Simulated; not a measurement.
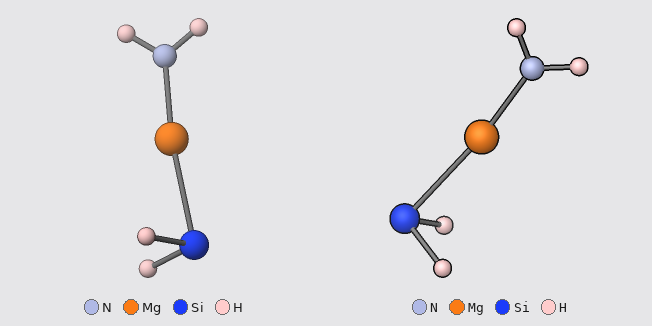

Simulated data, not a measurement (program: the program).

Both panels show the same species.

The species has charge −1 and is a spin singlet.

Identify the structure.

The species is H4MgNSi(-). Coordination: 1 N trigonal planar; 1 Mg linear; 1 Si trigonal pyramidal.

Timing: the run behind this (7 atoms in its input) took 28 s of wall time on 2 threads of Arm Neoverse V2. The host was shared with other jobs. The program was a development build.
